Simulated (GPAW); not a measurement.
# Ti chain with two Mg atoms in line: one junction, four ways to compute it

The conductance of a Ti chain with two Mg atoms in line at zero bias, for electrons of each energy, on one geometry (GPAW), by PBE and DZP basis; PBE and SZP basis; PBE and SZ basis; RPBE and DZP basis. SZ, SZP and DZP are atomic-orbital bases of growing size. The atoms stand where they were built, without relaxation. Both spins are treated alike.

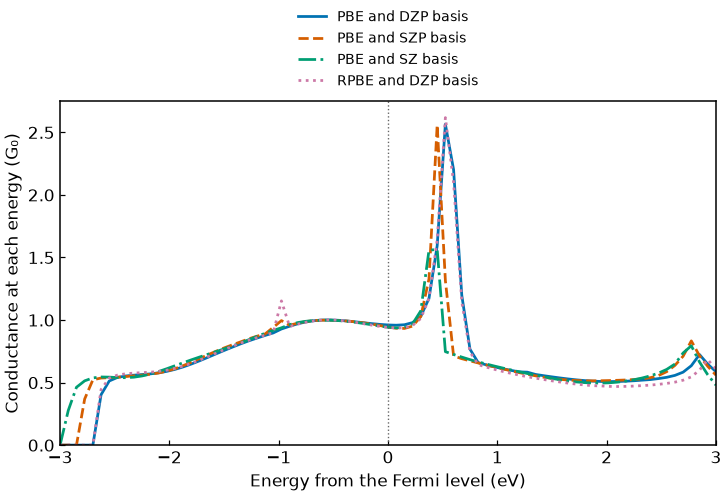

| run | conductance at the Fermi level (G₀ = 2e²/h) |
| --- | --- |
| PBE and DZP basis | 0.960 |
| PBE and SZP basis | 0.944 |
| PBE and SZ basis | 0.942 |
| RPBE and DZP basis | 0.941 |

At the Fermi level the conductances lie within 3 % of each other. The largest difference from the first one anywhere in the window is 1.8 G₀. Peaks and dips narrower than the step between energies can be missed or misdrawn.

Wall times in the study that this comes from, which may hold more runs than are used here (GPAW, transmission, MgTi7, 16 atoms, k-mesh 1×1×2, transverse mesh 1×1), all on 1 thread of Arm Neoverse V2, shared host:

| level | basis | wall time |
| --- | --- | --- |
| PBE, LCAO | dzp | 3 min |
| PBE, LCAO | szp(dzp) | 1.8 min |
| PBE, LCAO | sz(dzp) | 86 s |
| RPBE, LCAO | dzp | 3 min |
